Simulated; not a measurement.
**Molecular dynamics of C$_{2}$H$_{9}$AlS (part 3 of 4)**

The same run, continued: C$_{2}$H$_{9}$AlS; RKS PBE0-D4/def2-SVP.

Geometry of the input (Å):
```
Al -0.1061  -0.1506  -0.1729
S  1.7719  1.1961  -1.0242
C  -1.3194  1.0019  0.8327
C  0.6579  -1.8611  0.3717
H  0.6059  0.5226  -1.7957
H  -0.4249  -0.1244  -1.8434
H  1.0834  2.3483  -0.9644
H  -0.8646  1.3176  1.7771
H  -1.5911  1.9032  0.2766
H  -2.2490  0.4797  1.0794
H  1.1848  -1.7677  1.3266
H  -0.1195  -2.6209  0.5003
H  1.3706  -2.2447  -0.3638
```

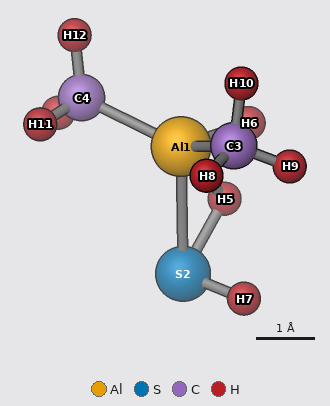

The geometry at step 47 of the log (ball-and-stick view, seen at a tilt; atoms are numbered from 1 in the order of the input).

**Trajectory as extended XYZ, continued**
```
13
Properties=species:S:1:pos:R:3:forces:R:3 step=33 time_fs=8.2 energy=-19635.82805 temperature=532.0
Al   -0.1064   -0.1335   -0.1597    0.3261  -0.6049   0.2758
S     1.7850    1.1828   -1.0034    0.0606  -1.5996  -0.6330
C    -1.3301    1.0003    0.7986   -0.7646  -0.5190  -2.0707
C     0.5793   -1.8993    0.3784    3.1614  -0.0250   0.1378
H     0.5976    0.4793   -1.8259    0.2780   0.4911   0.5194
H    -0.6196   -0.1886   -1.7040    0.3964   0.2177  -0.7859
H     1.2053    2.3603   -0.9531   -0.6528   0.9296  -0.0082
H    -0.9472    1.4251    1.6688    0.6486   0.5593   2.2863
H    -1.6366    1.8685    0.1806   -0.2648  -0.4153  -0.0355
H    -2.1723    0.2943    0.9637   -0.0623   0.6253   0.2774
H     1.2773   -1.7355    1.2684   -1.5539  -0.0884   0.1698
H    -0.2239   -2.6647    0.5597    0.9907   0.2596  -0.1151
H     1.5624   -2.2643   -0.1938   -2.5636   0.1696  -0.0180
13
Properties=species:S:1:pos:R:3:forces:R:3 step=34 time_fs=8.5 energy=-19635.84858 temperature=526.1
Al   -0.1058   -0.1328   -0.1574    0.2885  -0.6878   0.1874
S     1.7848    1.1815   -1.0032    0.1541  -1.7526  -0.6250
C    -1.3309    0.9994    0.7969   -0.7211  -0.5695  -2.1532
C     0.5783   -1.9024    0.3798    2.9877  -0.0685   0.1622
H     0.6010    0.4783   -1.8219    0.2658   0.4945   0.4835
H    -0.6252   -0.1914   -1.7086    0.4366   0.2251  -0.6863
H     1.2061    2.3533   -0.9509   -0.7330   1.0865  -0.0029
H    -0.9546    1.4246    1.6655    0.6964   0.6360   2.4282
H    -1.6389    1.8607    0.1779   -0.2707  -0.2879  -0.1150
H    -2.1739    0.3008    0.9563   -0.1575   0.4990   0.3134
H     1.2697   -1.7376    1.2724   -1.4906  -0.0883   0.1714
H    -0.2236   -2.6729    0.5652    1.0298   0.3488  -0.1494
H     1.5544   -2.2684   -0.1951   -2.4860   0.1647  -0.0144
13
Properties=species:S:1:pos:R:3:forces:R:3 step=36 time_fs=9.0 energy=-19635.90705 temperature=617.8
Al   -0.1046   -0.1316   -0.1525    0.2130  -0.8619  -0.0153
S     1.7845    1.1794   -1.0027    0.3258  -2.0168  -0.6029
C    -1.3324    0.9976    0.7936   -0.5592  -0.6361  -2.1132
C     0.5773   -1.9090    0.3820    2.5991  -0.1035   0.1777
H     0.6086    0.4777   -1.8147    0.2413   0.4822   0.4112
H    -0.6336   -0.1984   -1.7215    0.5159   0.2468  -0.4666
H     1.2037    2.3396   -0.9505   -0.8766   1.3725   0.0084
H    -0.9666    1.4238    1.6632    0.7084   0.7085   2.5180
H    -1.6443    1.8437    0.1724   -0.2861   0.0045  -0.2856
H    -2.1782    0.3140    0.9427   -0.3345   0.2541   0.3827
H     1.2503   -1.7420    1.2794   -1.2991  -0.0695   0.2381
H    -0.2181   -2.6891    0.5772    1.0349   0.4761  -0.2180
H     1.5376   -2.2765   -0.1964   -2.2829   0.1431  -0.0346
13
Properties=species:S:1:pos:R:3:forces:R:3 step=37 time_fs=9.2 energy=-19635.95305 temperature=670.6
Al   -0.1044   -0.1311   -0.1499    0.1769  -0.9572  -0.1247
S     1.7845    1.1783   -1.0026    0.3817  -2.0919  -0.5834
C    -1.3333    0.9968    0.7921   -0.4219  -0.6692  -1.8945
C     0.5775   -1.9125    0.3833    2.3244  -0.1087   0.1731
H     0.6119    0.4771   -1.8107    0.2275   0.4694   0.3693
H    -0.6379   -0.2019   -1.7304    0.5606   0.2605  -0.3401
H     1.2008    2.3340   -0.9534   -0.9206   1.4615   0.0107
H    -0.9708    1.4231    1.6664    0.6490   0.6755   2.3929
H    -1.6448    1.8334    0.1688   -0.3135   0.1996  -0.3909
H    -2.1816    0.3206    0.9376   -0.3959   0.1556   0.4040
H     1.2382   -1.7447    1.2828   -1.1658  -0.0494   0.3126
H    -0.2135   -2.6982    0.5829    1.0231   0.5387  -0.2532
H     1.5273   -2.2802   -0.1958   -2.1255   0.1156  -0.0758
13
Properties=species:S:1:pos:R:3:forces:R:3 step=39 time_fs=9.8 energy=-19636.04128 temperature=659.6
Al   -0.1043   -0.1302   -0.1444    0.1306  -1.1308  -0.3206
S     1.7844    1.1761   -1.0016    0.4177  -2.1026  -0.5398
C    -1.3357    0.9954    0.7894   -0.1897  -0.8742  -1.3241
C     0.5792   -1.9192    0.3864    1.6739  -0.0644   0.1285
H     0.6173    0.4746   -1.8051    0.1975   0.4359   0.3065
H    -0.6432   -0.2075   -1.7488    0.6379   0.2861  -0.1148
H     1.1915    2.3261   -0.9621   -0.9375   1.5026   0.0063
H    -0.9809    1.4200    1.6757    0.5154   0.5851   2.0857
H    -1.6441    1.8120    0.1632   -0.4027   0.6711  -0.6644
H    -2.1922    0.3323    0.9276   -0.4262   0.0346   0.4225
H     1.2128   -1.7494    1.2886   -0.8562   0.0025   0.5349
H    -0.2035   -2.7134    0.5927    0.9668   0.6244  -0.3079
H     1.5047   -2.2868   -0.1929   -1.7274   0.0295  -0.2129
13
Properties=species:S:1:pos:R:3:forces:R:3 step=40 time_fs=10.0 energy=-19636.08216 temperature=697.6
Al   -0.1041   -0.1303   -0.1416    0.1059  -1.1929  -0.3969
S     1.7843    1.1751   -1.0009    0.4271  -2.0808  -0.5128
C    -1.3370    0.9950    0.7884   -0.1478  -1.0257  -1.0418
C     0.5803   -1.9219    0.3881    1.3201  -0.0065   0.1262
H     0.6203    0.4712   -1.8019    0.1781   0.4230   0.2731
H    -0.6439   -0.2102   -1.7579    0.6702   0.2962  -0.0156
H     1.1857    2.3227   -0.9674   -0.9332   1.4934   0.0007
H    -0.9873    1.4186    1.6815    0.4505   0.5365   1.9310
H    -1.6444    1.8029    0.1611   -0.4436   0.8870  -0.7939
H    -2.1993    0.3359    0.9223   -0.3671   0.0354   0.4190
H     1.1996   -1.7518    1.2920   -0.6963   0.0316   0.6533
H    -0.1968   -2.7198    0.5963    0.9026   0.6369  -0.3241
H     1.4914   -2.2888   -0.1910   -1.4666  -0.0341  -0.3182
13
Properties=species:S:1:pos:R:3:forces:R:3 step=41 time_fs=10.2 energy=-19636.11998 temperature=669.2
Al   -0.1039   -0.1305   -0.1388    0.0817  -1.2460  -0.4568
S     1.7838    1.1741   -1.0000    0.4269  -2.0305  -0.4811
C    -1.3380    0.9943    0.7878   -0.1737  -1.1778  -0.7757
C     0.5816   -1.9243    0.3897    0.9615   0.0808   0.1599
H     0.6230    0.4669   -1.7977    0.1555   0.4152   0.2345
H    -0.6444   -0.2118   -1.7659    0.6982   0.3018   0.0705
H     1.1810    2.3210   -0.9735   -0.9140   1.4519  -0.0072
H    -0.9942    1.4168    1.6881    0.3868   0.4902   1.7713
H    -1.6460    1.7941    0.1587   -0.4680   1.0669  -0.8949
H    -2.2079    0.3386    0.9176   -0.2569   0.0692   0.4079
H     1.1873   -1.7545    1.2957   -0.5460   0.0638   0.7619
H    -0.1883   -2.7254    0.5998    0.8115   0.6271  -0.3345
H     1.4776   -2.2907   -0.1883   -1.1635  -0.1127  -0.4558
13
Properties=species:S:1:pos:R:3:forces:R:3 step=43 time_fs=10.8 energy=-19636.19185 temperature=715.6
Al   -0.1037   -0.1314   -0.1335    0.0640  -1.3224  -0.5367
S     1.7818    1.1720   -0.9980    0.3651  -1.8179  -0.4228
C    -1.3409    0.9929    0.7869   -0.1694  -1.2597  -0.1276
C     0.5849   -1.9285    0.3931    0.2257   0.2941   0.1676
H     0.6253    0.4564   -1.7925    0.1024   0.4047   0.1838
H    -0.6421   -0.2119   -1.7795    0.7388   0.3038   0.1970
H     1.1727    2.3232   -0.9863   -0.8126   1.2472  -0.0256
H    -1.0076    1.4155    1.7071    0.1966   0.3059   1.2254
H    -1.6472    1.7807    0.1508   -0.4803   1.2909  -0.9906
H    -2.2247    0.3441    0.9106   -0.0674   0.1322   0.3783
H     1.1615   -1.7603    1.3023   -0.2043   0.1449   1.0382
H    -0.1702   -2.7333    0.6070    0.5709   0.5470  -0.3393
H     1.4498   -2.2981   -0.1835   -0.5295  -0.2706  -0.7476
13
Properties=species:S:1:pos:R:3:forces:R:3 step=44 time_fs=11.0 energy=-19636.21940 temperature=720.0
Al   -0.1035   -0.1320   -0.1310    0.0640  -1.3561  -0.5699
S     1.7808    1.1705   -0.9966    0.3140  -1.6630  -0.3950
C    -1.3421    0.9920    0.7860   -0.1683  -1.2617   0.2266
C     0.5871   -1.9303    0.3949   -0.1778   0.4265   0.1953
H     0.6260    0.4514   -1.7897    0.0740   0.3969   0.1577
H    -0.6392   -0.2114   -1.7858    0.7523   0.3031   0.2480
H     1.1685    2.3256   -0.9915   -0.7370   1.1000  -0.0323
H    -1.0129    1.4146    1.7177    0.0920   0.1974   0.9031
H    -1.6476    1.7748    0.1461   -0.4811   1.3726  -1.0138
H    -2.2320    0.3455    0.9077    0.0283   0.1718   0.3608
H     1.1474   -1.7618    1.3070   -0.0351   0.1773   1.1660
H    -0.1613   -2.7365    0.6090    0.4467   0.5003  -0.3349
H     1.4356   -2.3015   -0.1816   -0.1719  -0.3651  -0.9116
13
Properties=species:S:1:pos:R:3:forces:R:3 step=46 time_fs=11.5 energy=-19636.24678 temperature=731.6
Al   -0.1030   -0.1324   -0.1268    0.0905  -1.4325  -0.6135
S     1.7793    1.1674   -0.9933    0.1859  -1.3279  -0.3517
C    -1.3445    0.9894    0.7838   -0.2497  -1.2938   0.9370
C     0.5918   -1.9328    0.3990   -0.8759   0.6205   0.3251
H     0.6256    0.4418   -1.7853    0.0225   0.3703   0.1153
H    -0.6317   -0.2098   -1.7970    0.7724   0.3018   0.3250
H     1.1565    2.3293   -1.0030   -0.5690   0.7902  -0.0384
H    -1.0215    1.4099    1.7402   -0.1067  -0.0063   0.2470
H    -1.6471    1.7631    0.1355   -0.4860   1.5018  -1.0245
H    -2.2473    0.3434    0.9040    0.2856   0.3116   0.3048
H     1.1215   -1.7663    1.3207    0.2203   0.2196   1.2920
H    -0.1453   -2.7442    0.6121    0.2548   0.4643  -0.3365
H     1.4113   -2.3099   -0.1796    0.4552  -0.5197  -1.1815
13
Properties=species:S:1:pos:R:3:forces:R:3 step=47 time_fs=11.8 energy=-19636.25190 temperature=665.1
Al   -0.1027   -0.1325   -0.1248    0.1021  -1.4717  -0.6390
S     1.7787    1.1656   -0.9916    0.1107  -1.1514  -0.3379
C    -1.3461    0.9880    0.7829   -0.2955  -1.2381   1.2290
C     0.5938   -1.9342    0.4009   -1.1348   0.6919   0.3385
H     0.6267    0.4373   -1.7845    0.0014   0.3588   0.1034
H    -0.6288   -0.2092   -1.8027    0.7821   0.3006   0.3636
H     1.1504    2.3313   -1.0092   -0.4776   0.6256  -0.0388
H    -1.0262    1.4079    1.7519   -0.1959  -0.0954  -0.0768
H    -1.6476    1.7577    0.1279   -0.4654   1.4983  -0.9713
H    -2.2541    0.3424    0.9033    0.3885   0.3650   0.2761
H     1.1076   -1.7699    1.3281    0.3464   0.2391   1.3471
H    -0.1386   -2.7473    0.6131    0.1558   0.4384  -0.3396
H     1.4011   -2.3161   -0.1805    0.6821  -0.5612  -1.2544
13
Properties=species:S:1:pos:R:3:forces:R:3 step=48 time_fs=12.0 energy=-19636.25422 temperature=692.8
Al   -0.1024   -0.1329   -0.1229    0.1066  -1.5089  -0.6608
S     1.7783    1.1638   -0.9900    0.0412  -0.9897  -0.3283
C    -1.3478    0.9862    0.7826   -0.3178  -1.0746   1.4221
C     0.5961   -1.9360    0.4033   -1.3754   0.7447   0.3341
H     0.6287    0.4340   -1.7833   -0.0126   0.3480   0.0904
H    -0.6269   -0.2089   -1.8078    0.7896   0.2984   0.4027
H     1.1439    2.3325   -1.0155   -0.3931   0.4778  -0.0366
H    -1.0309    1.4077    1.7629   -0.2754  -0.1813  -0.3755
H    -1.6481    1.7537    0.1191   -0.4176   1.4141  -0.8579
H    -2.2591    0.3419    0.9026    0.4348   0.3837   0.2590
H     1.0950   -1.7730    1.3354    0.4633   0.2501   1.3974
H    -0.1333   -2.7505    0.6138    0.0774   0.4295  -0.3386
H     1.3911   -2.3236   -0.1820    0.8788  -0.5917  -1.3080
13
Properties=species:S:1:pos:R:3:forces:R:3 step=50 time_fs=12.5 energy=-19636.25330 temperature=772.6
Al   -0.1012   -0.1340   -0.1195    0.1109  -1.5902  -0.7012
S     1.7769    1.1598   -0.9865   -0.1143  -0.6590  -0.3275
C    -1.3508    0.9813    0.7830   -0.3800  -0.5507   1.5891
C     0.6008   -1.9405    0.4081   -1.7158   0.7747   0.3156
H     0.6296    0.4321   -1.7826   -0.0306   0.3043   0.0763
H    -0.6246   -0.2088   -1.8169    0.8023   0.3019   0.4701
H     1.1290    2.3341   -1.0267   -0.2155   0.1903  -0.0196
H    -1.0379    1.4072    1.7843   -0.4124  -0.3350  -0.9152
H    -1.6467    1.7511    0.0988   -0.2653   1.0546  -0.4690
H    -2.2669    0.3416    0.9028    0.4696   0.3966   0.2265
H     1.0699   -1.7773    1.3517    0.6559   0.2537   1.4146
H    -0.1235   -2.7593    0.6177   -0.0345   0.4542  -0.3545
H     1.3751   -2.3409   -0.1870    1.1297  -0.5953  -1.3051
13
Properties=species:S:1:pos:R:3:forces:R:3 step=51 time_fs=12.8 energy=-19636.24989 temperature=711.1
Al   -0.1008   -0.1346   -0.1178    0.1118  -1.6329  -0.7359
S     1.7761    1.1577   -0.9846   -0.1889  -0.4956  -0.3258
C    -1.3522    0.9791    0.7829   -0.4143  -0.2551   1.6309
C     0.6028   -1.9427    0.4103   -1.7145   0.8018   0.3633
H     0.6298    0.4326   -1.7818   -0.0429   0.2743   0.0612
H    -0.6239   -0.2078   -1.8240    0.8119   0.3042   0.5181
H     1.1202    2.3340   -1.0318   -0.1265   0.0564  -0.0073
H    -1.0404    1.4080    1.7942   -0.4723  -0.4051  -1.1675
H    -1.6455    1.7510    0.0870   -0.1830   0.8440  -0.2450
H    -2.2708    0.3429    0.9042    0.4746   0.3953   0.2074
H     1.0589   -1.7772    1.3622    0.6922   0.2345   1.2939
H    -0.1180   -2.7623    0.6219   -0.1134   0.4343  -0.3598
H     1.3691   -2.3509   -0.1905    1.1653  -0.5559  -1.2334
13
Properties=species:S:1:pos:R:3:forces:R:3 step=52 time_fs=13.0 energy=-19636.24426 temperature=713.4
Al   -0.1004   -0.1352   -0.1159    0.1138  -1.6726  -0.7795
S     1.7751    1.1559   -0.9830   -0.2512  -0.3426  -0.3197
C    -1.3538    0.9767    0.7826   -0.4498   0.0890   1.6309
C     0.6046   -1.9446    0.4125   -1.6311   0.8195   0.4363
H     0.6311    0.4341   -1.7810   -0.0559   0.2413   0.0434
H    -0.6215   -0.2077   -1.8318    0.8150   0.3071   0.5683
H     1.1111    2.3337   -1.0352   -0.0443  -0.0622   0.0049
H    -1.0422    1.4091    1.8039   -0.5327  -0.4789  -1.4125
H    -1.6445    1.7533    0.0750   -0.0902   0.5914   0.0127
H    -2.2747    0.3445    0.9052    0.4707   0.3910   0.1914
H     1.0493   -1.7769    1.3738    0.6975   0.2017   1.1091
H    -0.1128   -2.7645    0.6257   -0.1947   0.4067  -0.3601
H     1.3639   -2.3610   -0.1951    1.1529  -0.4912  -1.1253
13
Properties=species:S:1:pos:R:3:forces:R:3 step=54 time_fs=13.5 energy=-19636.20766 temperature=713.3
Al   -0.1003   -0.1363   -0.1125    0.1247  -1.7604  -0.8703
S     1.7732    1.1530   -0.9801   -0.3786  -0.0606  -0.3168
C    -1.3578    0.9722    0.7818   -0.5664   0.8203   1.4689
C     0.6077   -1.9486    0.4177   -1.3542   0.8678   0.5395
H     0.6367    0.4386   -1.7821   -0.0674   0.1795   0.0313
H    -0.6153   -0.2124   -1.8454    0.8081   0.3189   0.6536
H     1.0918    2.3327   -1.0379    0.1142  -0.2787   0.0272
H    -1.0470    1.4093    1.8218   -0.6258  -0.5891  -1.8187
H    -1.6440    1.7643    0.0482    0.1093  -0.0230   0.6232
H    -2.2819    0.3451    0.9071    0.4693   0.4070   0.1473
H     1.0312   -1.7777    1.3983    0.6974   0.1271   0.7144
H    -0.1016   -2.7686    0.6313   -0.3956   0.3088  -0.3403
H     1.3544   -2.3817   -0.2047    1.0649  -0.3176  -0.8592
13
Properties=species:S:1:pos:R:3:forces:R:3 step=55 time_fs=13.8 energy=-19636.17969 temperature=663.4
Al   -0.1004   -0.1368   -0.1108    0.1462  -1.8051  -0.9155
S     1.7725    1.1518   -0.9788   -0.4504   0.0835  -0.3178
C    -1.3597    0.9700    0.7813   -0.6509   1.1064   1.3704
C     0.6090   -1.9505    0.4206   -1.1586   0.8610   0.5764
H     0.6399    0.4405   -1.7843   -0.0730   0.1496   0.0377
H    -0.6102   -0.2150   -1.8509    0.7976   0.3245   0.6820
H     1.0815    2.3326   -1.0384    0.1991  -0.3919   0.0378
H    -1.0494    1.4089    1.8284   -0.6542  -0.6209  -1.9635
H    -1.6437    1.7697    0.0346    0.1861  -0.2972   0.8991
H    -2.2855    0.3438    0.9092    0.4964   0.4395   0.1161
H     1.0223   -1.7767    1.4116    0.6822   0.0827   0.4891
H    -0.0972   -2.7702    0.6348   -0.4795   0.2657  -0.3327
H     1.3523   -2.3931   -0.2086    0.9591  -0.1978  -0.6791
13
Properties=species:S:1:pos:R:3:forces:R:3 step=57 time_fs=14.2 energy=-19636.11137 temperature=675.6
Al   -0.1011   -0.1380   -0.1070    0.2290  -1.8690  -1.0054
S     1.7707    1.1495   -0.9760   -0.6008   0.3526  -0.3278
C    -1.3629    0.9661    0.7805   -0.8530   1.5344   1.1588
C     0.6115   -1.9541    0.4262   -0.6958   0.7492   0.5789
H     0.6453    0.4405   -1.7923   -0.0920   0.1037   0.0836
H    -0.5972   -0.2185   -1.8607    0.7730   0.3279   0.7165
H     1.0611    2.3332   -1.0386    0.3668  -0.6187   0.0553
H    -1.0572    1.4079    1.8368   -0.6649  -0.6497  -2.1333
H    -1.6436    1.7806    0.0108    0.2996  -0.7583   1.3530
H    -2.2922    0.3396    0.9139    0.5682   0.5205   0.0484
H     1.0043   -1.7777    1.4391    0.6566   0.0031   0.0340
H    -0.0904   -2.7729    0.6421   -0.6181   0.1939  -0.3333
H     1.3521   -2.4182   -0.2180    0.6314   0.1104  -0.2286
13
Properties=species:S:1:pos:R:3:forces:R:3 step=58 time_fs=14.5 energy=-19636.06788 temperature=619.7
Al   -0.1011   -0.1384   -0.1050    0.2745  -1.8952  -1.0392
S     1.7697    1.1486   -0.9746   -0.6664   0.4829  -0.3246
C    -1.3638    0.9645    0.7804   -0.9588   1.7021   1.0479
C     0.6124   -1.9557    0.4292   -0.4465   0.6753   0.5112
H     0.6476    0.4390   -1.7951   -0.1102   0.0847   0.0970
H    -0.5894   -0.2180   -1.8649    0.7591   0.3239   0.7282
H     1.0495    2.3331   -1.0376    0.4502  -0.7277   0.0616
H    -1.0622    1.4088    1.8391   -0.6565  -0.6609  -2.1794
H    -1.6422    1.7861   -0.0004    0.3372  -0.9565   1.5432
H    -2.2946    0.3365    0.9152    0.6099   0.5705   0.0167
H     0.9959   -1.7779    1.4512    0.6612  -0.0280  -0.1475
H    -0.0862   -2.7744    0.6459   -0.6976   0.1454  -0.3294
H     1.3529   -2.4306   -0.2235    0.4438   0.2834   0.0143
13
Properties=species:S:1:pos:R:3:forces:R:3 step=59 time_fs=14.8 energy=-19636.01745 temperature=673.6
Al   -0.1007   -0.1388   -0.1027    0.3219  -1.9136  -1.0712
S     1.7687    1.1477   -0.9734   -0.7194   0.6039  -0.3129
C    -1.3646    0.9631    0.7800   -1.0572   1.8559   0.9309
C     0.6132   -1.9570    0.4321   -0.1979   0.6106   0.4865
H     0.6497    0.4366   -1.7976   -0.1358   0.0658   0.1055
H    -0.5801   -0.2173   -1.8697    0.7438   0.3183   0.7400
H     1.0379    2.3326   -1.0350    0.5277  -0.8263   0.0640
H    -1.0662    1.4110    1.8401   -0.6532  -0.6788  -2.2117
H    -1.6401    1.7924   -0.0114    0.3670  -1.1459   1.7170
H    -2.2970    0.3329    0.9151    0.6572   0.6292  -0.0072
H     0.9894   -1.7783    1.4637    0.6503  -0.0598  -0.3533
H    -0.0816   -2.7757    0.6504   -0.7744   0.0950  -0.3255
H     1.3540   -2.4421   -0.2288    0.2699   0.4457   0.2380
```

A run of the calculation behind this (13 atoms in its input) took 1.8 min of wall time on 4 threads of Arm Neoverse V2. Command: `dft run in.yaml --threads 4 --pin off --events-out ev --progress --plain --max-ram 9574MiB`. The host was shared with other jobs. The program was a development build.
